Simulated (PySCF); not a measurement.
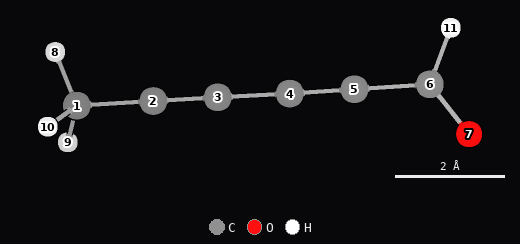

Figure 1. The structure (ball-and-stick view, seen at a tilt; atoms are numbered from 1 in the order of the input).

## Run report: C6H4O, spin–spin coupling calculation

System: C6H4O, SMILES CC#CC#CC=O.
Method: PBE0/3-21G indirect spin-spin coupling, non-relativistic, gas phase (PySCF 2.14.0).

The geometry comes from this level: GFN2-xTB. Figures and captions count atoms from 1; the log counts them from 0 in places.

### Input
```
{"job": {"kind": "j", "xc": "PBE0", "basis": "3-21G"}, "charge": 0, "multiplicity": 1}
C     -2.989974    -0.268097     0.361301
C     -1.565740    -0.180045     0.189793
C     -0.366799    -0.109318     0.047456
C      0.973593    -0.028107    -0.103530
C      2.176612     0.043538    -0.256890
C      3.580144     0.130644    -0.433051
O      4.396015     0.281648     0.441161
H     -3.480459    -0.400709    -0.603405
H     -3.232559    -1.115173     1.003602
H     -3.363454     0.643881     0.827737
H      3.878045     0.044330    -1.500136
```

The first line tells a small driver script what to run in PySCF; the rest is the geometry in Å.

Launch command:
```bash
OMP_NUM_THREADS=1 python <driver script> task.json out
```

### Output
```
coarse grid: 10088 points
cycle   1  E = -303.9273401419  dE =  1.196e+00  |g| = 7.422e-01  |ddm| = 5.392e+00
cycle   2  E = -303.4488395129  dE =  4.785e-01  |g| = 1.681e+00  |ddm| = 9.863e+00
cycle   3  E = -304.0476346690  dE = -5.988e-01  |g| = 8.869e-02  |ddm| = 6.688e+00
cycle   4  E = -304.0485304257  dE = -8.958e-04  |g| = 8.000e-02  |ddm| = 2.527e-01
cycle   5  E = -304.0498488113  dE = -1.318e-03  |g| = 3.832e-02  |ddm| = 1.305e-01
cycle   6  E = -304.0501832844  dE = -3.345e-04  |g| = 7.678e-03  |ddm| = 5.286e-02
cycle   7  E = -304.0501965686  dE = -1.328e-05  |g| = 1.968e-03  |ddm| = 2.311e-02
cycle   8  E = -304.0501974554  dE = -8.867e-07  |g| = 3.879e-04  |ddm| = 5.795e-03
final grid: 99944 points
cycle   9  E = -304.0728413197  dE = -1.605e-05  |g| = 6.719e-03  |ddm| = 8.337e-02
cycle  10  E = -304.0728197486  dE =  2.157e-05  |g| = 1.247e-02  |ddm| = 5.784e-02
cycle  11  E = -304.0728508034  dE = -3.105e-05  |g| = 1.527e-03  |ddm| = 4.460e-02
cycle  12  E = -304.0728512932  dE = -4.898e-07  |g| = 1.666e-04  |ddm| = 4.084e-03
cycle  13  E = -304.0728512963  dE = -3.093e-09  |g| = 1.285e-04  |ddm| = 5.246e-04
cycle  14  E = -304.0728513002  dE = -3.855e-09  |g| = 4.402e-05  |ddm| = 1.794e-04
cycle  15  E = -304.0728513007  dE = -4.670e-10  |g| = 4.658e-06  |ddm| = 4.939e-05
```

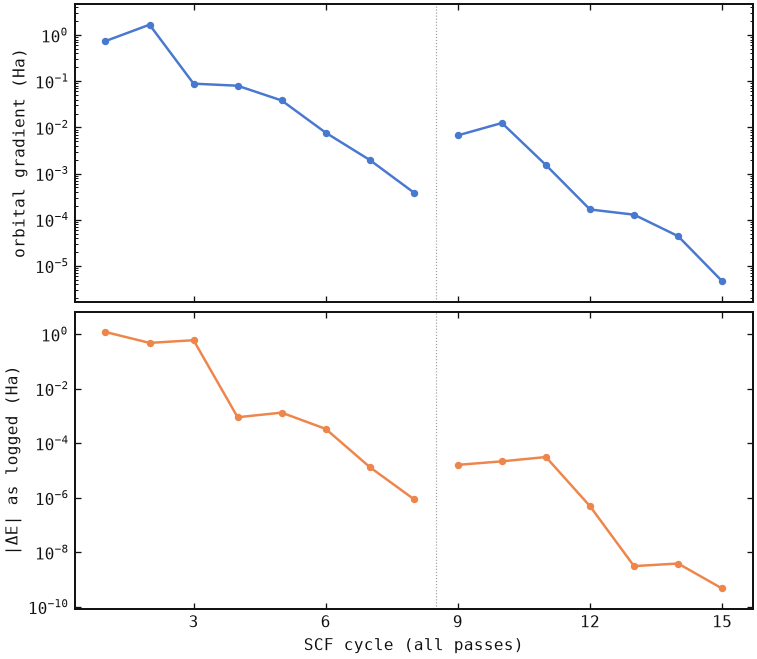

Figure 2. Convergence of the self-consistent field: orbital gradient and size of the energy change against the SCF cycle. The dotted line marks the change from a coarse to the final integration grid. The first 8 cycles use a coarse grid, the final grid takes over at cycle 9, and the field converges after 15 cycles in all.

```
converged SCF energy = -304.0728513007

Indirect spin-spin couplings (Hz)
  i      j    bonds     total        FC       PSO       DSO        SD
  0 C    1 C    1     46.757    48.080    -1.507     0.184         -
  0 C    2 C    2      2.533     2.878    -0.210    -0.135         -
  0 C    3 C    3      3.305     3.380    -0.010    -0.065         -
  0 C    4 C    4     -2.040    -2.295     0.306    -0.051         -
  0 C    5 C    5      0.780     0.809    -0.003    -0.027         -
  0 C    6 O    6      0.466     0.417     0.035     0.015         -
  0 C    7 H    1    108.964   107.149     1.177     0.638         -
  0 C    8 H    1    108.528   106.703     1.186     0.640         -
  0 C    9 H    1    108.555   106.731     1.185     0.640         -
  0 C   10 H    6     -0.564    -0.490     0.040    -0.114         -
  1 C    2 C    1    146.776   142.172     4.450     0.155         -
  1 C    3 C    2     -1.924    -0.381    -1.412    -0.131         -
  1 C    4 C    3     16.868    10.918     6.047    -0.096         -
  1 C    5 C    4     -3.345    -3.234    -0.067    -0.044         -
  1 C    6 O    5     -1.092    -1.675     0.561     0.022         -
  1 C    7 H    2    -13.507   -13.191    -0.122    -0.194         -
  1 C    8 H    2    -13.777   -13.491    -0.102    -0.184         -
  1 C    9 H    2    -13.784   -13.497    -0.102    -0.185         -
  1 C   10 H    5      2.056     1.987     0.239    -0.171         -
  2 C    3 C    1    115.529   117.156    -1.872     0.245         -
  2 C    4 C    2     -2.269    -0.957    -1.190    -0.122         -
  2 C    5 C    3      4.421     4.391     0.079    -0.049         -
  2 C    6 O    4      1.765     1.842    -0.102     0.025         -
  2 C    7 H    3      7.303     7.372     0.325    -0.394         -
  2 C    8 H    3      7.407     7.480     0.318    -0.391         -
  2 C    9 H    3      7.414     7.485     0.321    -0.392         -
  2 C   10 H    4     -2.232    -2.092     0.051    -0.190         -
  3 C    4 C    1    139.676   135.484     4.026     0.166         -
  3 C    5 C    2      0.875     0.829     0.149    -0.103         -
  3 C    6 O    3     -3.190    -2.892    -0.347     0.048         -
  3 C    7 H    4     -5.324    -5.144     0.024    -0.205         -
  3 C    8 H    4     -5.535    -5.351     0.018    -0.202         -
  3 C    9 H    4     -5.528    -5.344     0.018    -0.203         -
  3 C   10 H    3      6.454     6.165     0.654    -0.366         -
  4 C    5 C    1     56.161    57.678    -1.783     0.266         -
  4 C    6 O    2      1.013     0.687     0.290     0.036         -
  4 C    7 H    5      4.415     4.354     0.230    -0.169         -
  4 C    8 H    5      4.497     4.436     0.229    -0.169         -
  4 C    9 H    5      4.493     4.432     0.230    -0.169         -
  4 C   10 H    2     13.969    14.339    -0.225    -0.145         -
  5 C    6 O    1     26.147    10.948    15.295    -0.096         -
  5 C    7 H    6     -1.346    -1.265     0.011    -0.092         -
  5 C    8 H    6     -1.788    -1.705     0.014    -0.096         -
  5 C    9 H    6     -1.783    -1.700     0.014    -0.096         -
  5 C   10 H    1    139.662   138.849    -0.235     1.047         -
  6 O    7 H    7     -0.452    -0.507    -0.006     0.061         -
  6 O    8 H    7     -0.902    -0.986     0.035     0.050         -
  6 O    9 H    7     -0.899    -0.983     0.035     0.049         -
  6 O   10 H    2      0.197    -3.553     3.383     0.367         -
  7 H    8 H    2    -17.584   -16.152     1.324    -2.755         -
  7 H    9 H    2    -17.609   -16.179     1.324    -2.754         -
  7 H   10 H    7      1.147     1.382     0.088    -0.323         -
  8 H    9 H    2    -18.316   -16.902     1.315    -2.728         -
  8 H   10 H    7      0.412     0.717     0.144    -0.449         -
  9 H   10 H    7      0.412     0.717     0.144    -0.449         -
```

### Results in brief

| quantity | value |
| --- | --- |
| outcome | converged |
| total energy | −304.072851 hartree |
| HOMO | −7.51 eV |
| LUMO | −2.05 eV |
| dipole moment | 4.69 D |
| hardware | 1 CPU thread, shared host |
| wall time | 4.6 s |
| peak memory | 0.46 GiB |

### Notes

Settings chosen away from the usual ones: PBE0/3-21G.

Hardware used: one thread of Intel Xeon Platinum 8375C. The machine was shared with other jobs.
